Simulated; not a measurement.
# CuMo4: one candidate of a structure search, part 2 of 2

Aim: relax a trial structure of CuMo4 and see where it ends.

DFT PBE, scalar-relativistic, plane waves, PAW.

### 4 Spin check on a coarse mesh

input.yaml reads:

```yaml
crystal:
  lattice:
    - [4.6594096767, 0.0, 0.0]
    - [0.0, 4.6594096767, 0.0]
    - [0.0, 0.0, 4.6594096767]
  atoms:
    - { symbol: Cu, position: [0.0, 0.0, 0.0] }
    - { symbol: Mo, position: [0.0, 0.5, 0.5], spin: 1.0 }
    - { symbol: Mo, position: [0.5, 0.0, 0.5], spin: 1.0 }
    - { symbol: Mo, position: [0.5, 0.5, 0.0], spin: 1.0 }
    - { symbol: Mo, position: [0.5, 0.5, 0.5], spin: 1.0 }
basis:
  ecutwfc: 420
kpoints:
  mp_grid: { grid: [4, 4, 4] }
hamiltonian:
  xc: pbe
scf:
  occupations: { method: gaussian, width: 0.1 }
  lower_state_search: "off"
output:
  forces: true
  stress: true
  eigenvalues: true
  populations: true
magnetization:
  spin_polarized: true
```

Command:

```
> dft run input.yaml --threads 1 --pin off --max-ram 2560MiB --backend cpu --events-out ev --progress --plain --runs-dir out
```

The program printed, cut to the lines that bear on the results:

```text
[...]
SCF converged after 18 iterations
Magnetization: 1.1136 μB (38.0568 up, 36.9432 down)
Absolute magnetization: 1.1434 μB (∫|ρ↑−ρ↓|, with the PAW one-centre terms)
Spin contamination: 0.0109 ħ² per cell (⟨S²⟩ above its minimum at these occupations)
Per-site moments (μB) at R_I (Å): [(-0.000537886096532552, 1.3590638237223256), (0.24627138960118444, 0.961003245819375), (0.24627138960118422, 0.961003245819375), (0.24627138960118428, 0.961003245819375), (0.051379360986312586, 0.961003245819375)]
Free energy (F): -26439.696192 eV
[...]
E sigma→0 (E₀):  -26439.678262 eV
Entropy (-TS):   -0.035861 eV (-7.172 meV/atom)
Fermi energy:    13.797525 eV
[...]
--- Forces (eV/Å), atoms counted from 1 ---
  atom   1  Cu    -0.00000000    -0.00000000     0.00000000
  atom   2  Mo     0.00000000     0.00000000     0.00000000
  atom   3  Mo     0.00000000    -0.00000000     0.00000000
  atom   4  Mo     0.00000000    -0.00000000    -0.00000000
  atom   5  Mo     0.00000000    -0.00000000    -0.00000000
[...]
--- Stress (GPa, compression-positive) ---
        0.360842       0.000000       0.000000
        0.000000       0.360842       0.000000
        0.000000       0.000000       0.360842
  P = ⅓ Tr σ = 0.3608 GPa (3.608 kbar)
--- Band table (eV; the first three rows and the last of 20) ---
[...]
--- Löwdin populations: 5 sites ---
  site symbol       q [e]    m [muB]
     0     Cu     18.5304    -0.0058
     1     Mo     14.0147     0.3562
     2     Mo     14.0147     0.3562
     3     Mo     14.0147     0.3562
     4     Mo     14.0622     0.0531
  spilling = 0.004844 (of n_electrons = 75.000000)
```

It took 8.6 s on 1 thread of AMD EPYC 7R43 (Zen 3), shared host; peak memory 0.43 GiB.

Per atom:

| atom | moment in the atom's sphere (μB) | Löwdin electrons |
| --- | --- | --- |
| Cu1 | 0.00 | 18.53 |
| Mo2 | 0.25 | 14.01 |
| Mo3 | 0.25 | 14.01 |
| Mo4 | 0.25 | 14.01 |
| Mo5 | 0.05 | 14.06 |

The Löwdin counts miss 0.36 of the 75 electrons, which the atomic orbitals do not span, so they are no charges.

The same cell is solved with trial moments on Mo. The largest site moment that stays is 0.25 μB and the cell's total 1.11 μB. The workflow keeps spin only above 0.25 μB on a site, so the next run goes without spin, although a moment survived, so a magnetic state may lie a little lower.

### 5 Full relaxation

The end of the coarse run is made exact in the group found at a tolerance of 0.06 Å and reduced to its primitive cell.

input.yaml reads:

```yaml
crystal:
  lattice:
    - [4.6594096767, 0.0, 0.0]
    - [0.0, 4.6594096767, 0.0]
    - [0.0, 0.0, 4.6594096767]
  atoms:
    - { symbol: Cu, position: [0.0, 0.0, 0.0] }
    - { symbol: Mo, position: [0.0, 0.5, 0.5] }
    - { symbol: Mo, position: [0.5, 0.0, 0.5] }
    - { symbol: Mo, position: [0.5, 0.5, 0.0] }
    - { symbol: Mo, position: [0.5, 0.5, 0.5] }
basis:
  ecutwfc: 420
kpoints:
  mp_grid: { grid: [8, 8, 8] }
hamiltonian:
  xc: pbe
scf:
  occupations: { method: gaussian, width: 0.1 }
output:
  forces: true
  stress: true
  eigenvalues: true
  write_density: true
  write_potential: true
  elf: true
  volumetric_format: npy
relax:
  adjacent_minimum: "off"
  f_tol: 0.01
  max_steps: 80
  cell: { stress_tol: 0.05 }
```

Command:

```
> dft run input.yaml --threads 1 --pin off --max-ram 2560MiB --backend cpu --events-out ev --progress --plain --runs-dir out
```

The program printed, cut to the lines that bear on the results:

```text
Warning: RAYON_NUM_THREADS=1 ignored (pool sized by the plan → 1); use --threads N
[...]
[... 4 set-up lines as earlier in the session ...]
[...]
Crystal: 5 atoms, lattice volume = 101.156 Å³
Basis set: ecut = 420 eV, 1935 PW (Γ), exchange–correlation on 64×64×64 points (8 copies of the dense FFT grid, shifted against one another)
Bands: 45, of which v1, the nominal top of the filled ones, is band 38 counted from 1 (37 counted from 0)
[... 1 set-up line as earlier in the session ...]
Space group: Pm-3m (ITA 221), of the structure as read, at distance tolerance 4.7e-5 Å
k-points: 35 of 512
[...]
SCF iter   1: F=—  HF=-26440.049487 eV  |F-HF|=—  |Δ(HF+E_count)|=         —  Δρ=1.00e-2  dr2=5.77e-2  ethr=1.77e-3  ⟨swp⟩=5.1  Hψ=5330  notcnv=0
[...]
  atom   4  Mo     0.00000000    -0.00000000     0.00000000
  atom   5  Mo     0.00000000    -0.00000000    -0.00000000
[...]
--- Stress (GPa, compression-positive) ---
        0.037633      -0.000000      -0.000000
       -0.000000       0.037633       0.000000
        0.000000       0.000000       0.037633
  P = ⅓ Tr σ = 0.0376 GPa (0.376 kbar)
--- Band table (eV; the first three rows and the last of 35) ---
[...]
--- Relaxed structure (2 steps of the walk, 2 accepted, 1 SCFs on fresh bases) ---
  F+E_penalty+E_count = -26440.04417832 eV   max|allowed force component| = 7.442e-29 eV/Å   (the final SCF, on the basis selected at the relaxed cell)
  cell:  # Å, volume = 100.9958 Å³
    - [4.656945533734163, 0.0, 0.0]
    - [0.0, 4.656945533734163, 0.0]
    - [0.0, 0.0, 4.656945533734163]
  atoms:
    - { symbol: Cu, position: [-1.3778068310656787e-35, 2.7556136621313567e-36, -1.3778068310656787e-36] }
    - { symbol: Mo, position: [0.0, 0.5, 0.5] }
    - { symbol: Mo, position: [0.5, -2.135600588151802e-35, 0.5] }
    - { symbol: Mo, position: [0.5, 0.5, 3.788968785430616e-36] }
    - { symbol: Mo, position: [0.5, 0.5, 0.5] }
```

Wall time 23 s (1 thread of AMD EPYC 7R43 (Zen 3), shared host); peak memory 0.5 GiB.

The steps of the relaxation:

```
step  energy from step 1 (eV/cell)  largest force component (eV/Å)  pressure (GPa)  volume (Å³)
   1                        0.0000                          0.0000           -0.15       101.16
   2                       -0.0001                          0.0000            0.04       101.00
   3                       -0.0001                          0.0000            0.04       101.00
```

Step 1 is the start. Step 3 repeats the geometry before it on a plane-wave basis chosen anew for that cell, so its energy need not be comparable with the rows above.

|  | before | after | change |
| --- | --- | --- | --- |
| a (Å) | 4.659 | 4.657 | -0.1 % |
| b (Å) | 4.659 | 4.657 | -0.1 % |
| c (Å) | 4.659 | 4.657 | -0.1 % |
| volume (Å³/atom) | 20.23 | 20.20 | -0.2 % |
| shortest distance (Å) | 2.330 | 2.328 | -0.1 % |
| space group (0.01 Å) | Pm-3m | Pm-3m | same |

Forces and stress were held to the start's 48 operations: a distortion of lower symmetry was not tested.

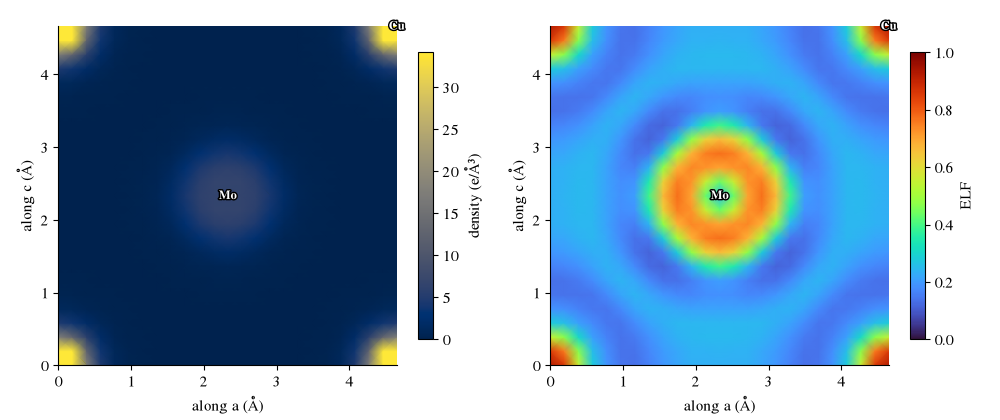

Density (left) and ELF (right) in a lattice plane of the grid's cell (edges 4.66 and 4.66 Å, at 0.000 of the third edge), which holds Cu and Mo. Only atoms in the plane are labelled; the density scale stops at 34.16 e/Å³. Both are smooth fields of the valence electrons: close to the nuclei they are not physical.

### 6 Summary of results

The summary covers parts 1 to 2. Changes of volume or cell count from the first structure of part 1.

| quantity | value |
| --- | --- |
| symmetry at the end (tolerance 0.05 Å) | space group Pm-3m (No. 221) |
| conventional cell | a = 4.657 Å, b = 4.657 Å, c = 4.657 Å, α = 90.00°, β = 90.00°, γ = 90.00° |
| volume | 20.20 Å³/atom |
| energy over the elements | +1.85 eV/atom |
| gap on the mesh | none (metal) |

In words: The space group Pm-3m (No. 221) is kept, and the volume per atom grows by 3.0 % from the first guess. With a positive formation energy it can't be a ground state. No finished test with a distortion of lower symmetry is shown, so the end may be a saddle point. Other magnetic orders were not searched.
